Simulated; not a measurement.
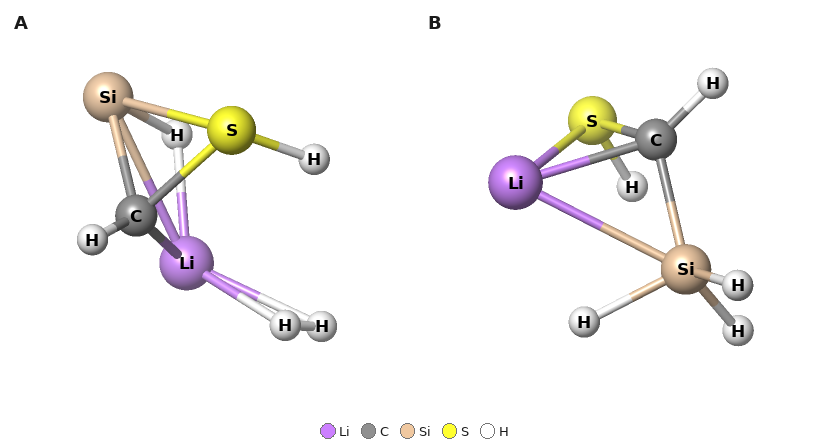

2 stationary structures of one formula. Geometries: PBE0-D4/def2-TZVP. Electronic energies: RHF-CCSD(T) (frozen core)/def2-TZVPP, without zero-point energy. No frequency run is at hand to confirm each as a minimum. Each is one conformer, not always the lowest.

Which is lowest in energy, and by how much?

Answer. B is lowest; A lies 45.6 kcal/mol above it.

Give E(B) − E(A) in kcal/mol at these levels too: B3LYP-D4/def2-TZVPP; RHF-CCSD(T) (frozen core)/def2-TZVPP; PBE0-D4/def2-TZVPP; ωB97M-V/def2-TZVPP; r2SCAN-D4/def2-TZVPP; PBE-D4/def2-TZVPP.

```
                               level  E(B) − E(A) (kcal/mol)
                 B3LYP-D4/def2-TZVPP                   −45.5
RHF-CCSD(T) (frozen core)/def2-TZVPP                   −45.6
                  PBE0-D4/def2-TZVPP                   −45.1
                  ωB97M-V/def2-TZVPP                   −45.0
                r2SCAN-D4/def2-TZVPP                   −45.5
                   PBE-D4/def2-TZVPP                   −40.1
```

Timing: 12 timed runs behind this (inputs of 9 atoms) needed 2.7 to 47 s of wall time each (median 4.4 s), on 2 threads of Intel Xeon Platinum 8175M. The hosts were shared, so the times are rough. The program was a development build.
